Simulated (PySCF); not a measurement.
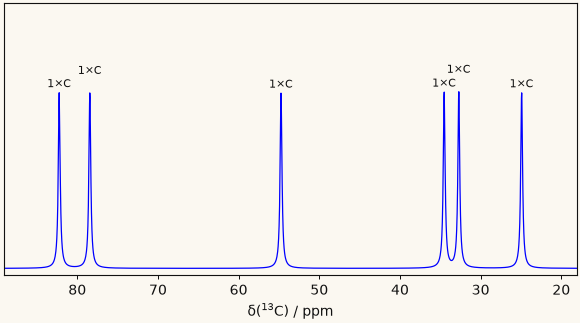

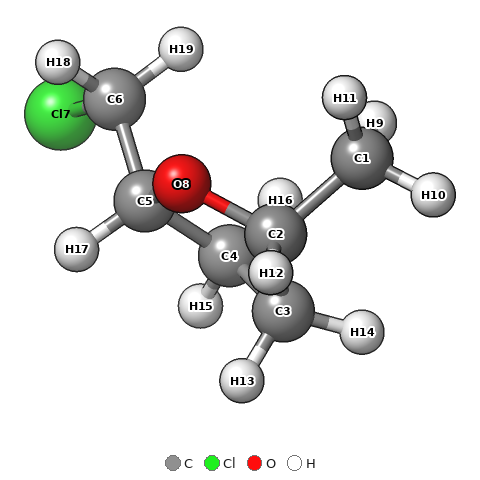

Spectrum and numbered structure of C₆H₁₁ClO, SMILES C[C@@H]1CC[C@H](CCl)O1. GIAO shifts, PBE0/pcSseg-1 (IEF-PCM dichloromethane), PySCF 2.14.0, at a PBE0-D3(BJ)/def2-SVP geometry (no frequency check), against TMS for ¹³C computed at the same level. fully decoupled, line heights follow the number of nuclei, widths are arbitrary (no quadrupolar broadening); values of one conformer, averaged over methyl-type rotors and exact or near symmetry; other conformers aren't averaged in.

> Which atoms give which ¹³C line?

| δ (ppm) | nuclei | atoms |
| --- | --- | --- |
| 82.2 | 1 | C5 |
| 78.4 | 1 | C2 |
| 54.7 | 1 | C6 |
| 34.5 | 1 | C3 |
| 32.7 | 1 | C4 |
| 24.9 | 1 | C1 |

The order of signals that lie close, as those under 2 ppm apart, is within the error of the method.

Timing: the PBE0/pcSseg-1 NMR shielding run behind this (19 atoms in its input) took 27 s of wall time on one thread of AMD EPYC 7B13, with a peak memory of 1.1 GiB. The host was shared with other jobs, which can slow a run.
